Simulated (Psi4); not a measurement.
# NO2F (nitryl fluoride) at CAM-B3LYP/cc-pVTZ

What is the vertical ionisation energy of NO2F (nitryl fluoride) at CAM-B3LYP/cc-pVTZ? 

The calculation is run with Psi4 1.11.

## (1) The molecule

NO2F has 4 atoms, charge 0, and is taken as a singlet. As SMILES, `O=[N+]([O-])F`. Geometry: relaxed at PBE0-D4/def2-TZVP.

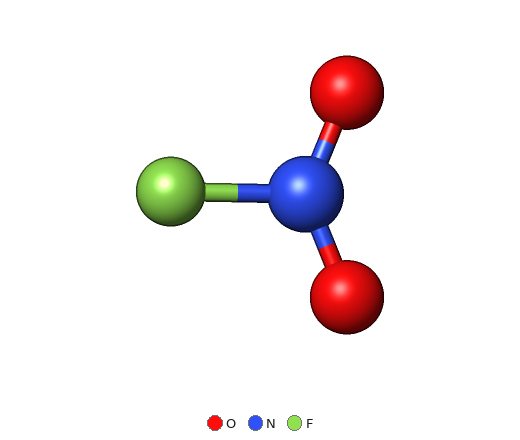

The structure, seen from a chosen angle (oxygen red, nitrogen blue, fluorine green).

## (2) A single-point energy at CAM-B3LYP/cc-pVTZ

fno2.dat

```
memory 1600 mb

molecule {
  0 1
  O
  N 1 1.169806
  O 2 1.169804 1 135.58531
  F 2 1.442224 3 112.20732 1 179.99855
  symmetry c1
}

set puream true
set e_convergence 1e-09
set d_convergence 1e-08
set scf_type pk
set dft_radial_points 99
set dft_spherical_points 590

E, wfn = energy('cam-b3lyp/cc-pVTZ', return_wfn=True)
```

Started as:

```sh
$ psi4 -n 1 fno2.dat fno2.out
```

fno2.out:

```text
[...]
  Running in c1 symmetry.
[...]
  Nuclear repulsion =  124.476518839972954
[...]
  Multiplicity = 1
[...]
  Nalpha       = 16
  Nbeta        = 16
[...]
    Number of basis functions: 120
[...]
   @RKS iter   1:  -304.71825874666325   -1.68009e-02   6.72179e-03 ADIIS/DIIS
[...]
   @RKS iter  12:  -304.91833654545923   -4.43379e-12   2.67695e-09 DIIS
[...]
    Orbital Energies [Eh]
    ---------------------
    Doubly Occupied:
       1A    -24.808545     2A    -19.318447     3A    -19.318423
       4A    -14.752709     5A     -1.452010     6A     -1.292773
       7A     -1.263719     8A     -0.795901     9A     -0.714810
      10A     -0.707586    11A     -0.668504    12A     -0.541635
      13A     -0.521639    14A     -0.478581    15A     -0.458371
      16A     -0.436484
[...]
  @RKS Final Energy:  -304.91833654545923
   => Energetics <=
    Nuclear Repulsion Energy =            124.4765188399729539
    One-Electron Energy =                -666.1838597688960135
    Two-Electron Energy =                 262.3026985511988869
    DFT Exchange-Correlation Energy =     -25.5136941677351068
    Empirical Dispersion Energy =           0.0000000000000000
    VV10 Nonlocal Energy =                  0.0000000000000000
    Total Energy =                       -304.9183365454592263
[...]
 Multipole Moments:
 ------------------------------------------------------------------------------------
     Multipole            Electronic (a.u.)      Nuclear  (a.u.)        Total (a.u.)
 ------------------------------------------------------------------------------------
 L = 1.  Multiply by 2.5417464519 to convert [e a0] to [Debye]
 Dipole X            :         -0.0000144            0.0000226            0.0000082
 Dipole Y            :          0.9910152           -1.0866675           -0.0956522
 Dipole Z            :          0.4045792           -0.4436242           -0.0390450
 Magnitude           :                                                    0.1033144
[...]
```

It took 23 s on 1 thread of AMD EPYC 7R43 (Zen 3), shared host; peak memory 0.94 GiB.

## (3) The doublet cation, same level

fno2.json

```json
{
  "schema_name": "qcschema_input",
  "schema_version": 1,
  "molecule": {
    "schema_name": "qcschema_molecule",
    "schema_version": 2,
    "symbols": ["O", "N", "O", "F"],
    "geometry": [0.35581653, 0.888039, 2.11696569, 0.15064897, -0.13568234, 0.16845019, 0.90060568, -2.01951251, -0.71219998, -1.40707118, 1.26715585, -1.5732159],
    "molecular_charge": 1,
    "molecular_multiplicity": 2,
    "fix_symmetry": "c1"
  },
  "driver": "energy",
  "model": {
    "method": "cam-b3lyp",
    "basis": "cc-pVTZ"
  },
  "keywords": {
    "reference": "uks",
    "puream": true,
    "e_convergence": 1e-09,
    "d_convergence": 1e-08,
    "scf_type": "pk",
    "dft_radial_points": 99,
    "dft_spherical_points": 590,
    "maxiter": 100,
    "scf_properties": ["MAYER_INDICES", "DIPOLE", "LOWDIN_CHARGES"]
  }
}
```

Started as:

```sh
$ psi4 --qcschema fno2.json -n 1 --memory 1600MB
```

stdout:

```text
[...]
  Running in c1 symmetry.
[...]
  Nuclear repulsion =  124.476506328331524
[...]
  Multiplicity = 2
[...]
  Nalpha       = 16
  Nbeta        = 15
[...]
    Number of basis functions: 120
[...]
   @UKS iter   1:  -304.25512569366072    4.46331e-01   5.54492e-03 DIIS/ADIIS
[...]
   @UKS iter  17:  -304.41837057360203   -6.08225e-12   4.26476e-09 DIIS
[...]
   @S^2 Observed:                7.720423626E-01
[...]
    Orbital Energies [Eh]
    ---------------------
    Alpha Occupied:
       1A    -25.147523     2A    -19.733327     3A    -19.733303
       4A    -15.098884     5A     -1.814097     6A     -1.646221
       7A     -1.622389     8A     -1.135434     9A     -1.071287
      10A     -1.055554    11A     -1.028404    12A     -0.889055
      13A     -0.843370    14A     -0.833893    15A     -0.824813
      16A     -0.822980
    Alpha Virtual:
      17A     -0.390879    18A     -0.303202    19A     -0.086359
      20A      0.085540    21A      0.117414    22A      0.160844
      23A      0.178882    24A      0.197382    25A      0.301748
[...]
  @UKS Final Energy:  -304.41837057360203
   => Energetics <=
    Nuclear Repulsion Energy =            124.4765063283315243
    One-Electron Energy =                -654.9775588123662828
    Two-Electron Energy =                 251.2847032392866424
    DFT Exchange-Correlation Energy =     -25.2020213288539310
    Empirical Dispersion Energy =           0.0000000000000000
    VV10 Nonlocal Energy =                  0.0000000000000000
    Total Energy =                       -304.4183705736020329
[...]
 Multipole Moments:
 ------------------------------------------------------------------------------------
     Multipole            Electronic (a.u.)      Nuclear  (a.u.)        Total (a.u.)
 ------------------------------------------------------------------------------------
 L = 1.  Multiply by 2.5417464519 to convert [e a0] to [Debye]
 Dipole X            :         -0.3648515            0.6708565            0.3060050
 Dipole Y            :          0.3285714           -0.6041481           -0.2755767
 Dipole Z            :         -0.4079174            0.7500699            0.3421525
 Magnitude           :                                                    0.5353970
[...]
```

The result, in JSON:

```text
{
 "driver": "energy",
 "model": {
  "method": "cam-b3lyp",
  "basis": "cc-pVTZ"
 },
 "success": true,
 "return_result": -304.41837057360203,
 "properties": {
  "calcinfo_nbasis": 120,
  "calcinfo_nmo": 120,
  "calcinfo_nalpha": 16,
  "calcinfo_nbeta": 15,
  "calcinfo_natom": 4,
  "nuclear_repulsion_energy": 124.47650632833152,
  "return_energy": -304.41837057360203,
  "scf_one_electron_energy": -654.9775588123663,
  "scf_two_electron_energy": 251.28470323928664,
  "scf_xc_energy": -25.20202132885393,
  "scf_dipole_moment": [0.30600498600360426, -0.2755767218244175, 0.3421525437264898],
  "scf_total_energy": -304.41837057360203,
  "scf_iterations": 17
 }
}
```

It took 43 s on 1 thread of AMD EPYC 7R43 (Zen 3), shared host; peak memory 0.94 GiB.

## (4) Summary of results

At CAM-B3LYP/cc-pVTZ:

| quantity | value |
| --- | --- |
| singlet NO2F: total energy | -304.91834 Eh |
| singlet NO2F: dipole moment | 0.26 D |
| singlet NO2F: HOMO energy | -11.88 eV |
| singlet NO2F: LUMO energy | -1.25 eV |
| singlet NO2F: HOMO–LUMO gap | 10.62 eV |
| doublet cation: total energy | -304.41837 Eh |
| doublet cation: HOMO energy (highest over α and β) | -21.13 eV |
| doublet cation: LUMO energy (lowest over α and β) | -15.33 eV |
| doublet cation: ⟨S²⟩ | 0.772 |
| vertical ionisation energy (to the doublet cation) | 13.605 eV |

**Reading.** Removing an electron at fixed nuclei costs 13.60 eV (1313 kJ/mol). −ε(HOMO) before ionisation, 11.88 eV, is 1.73 eV below this ionisation energy.
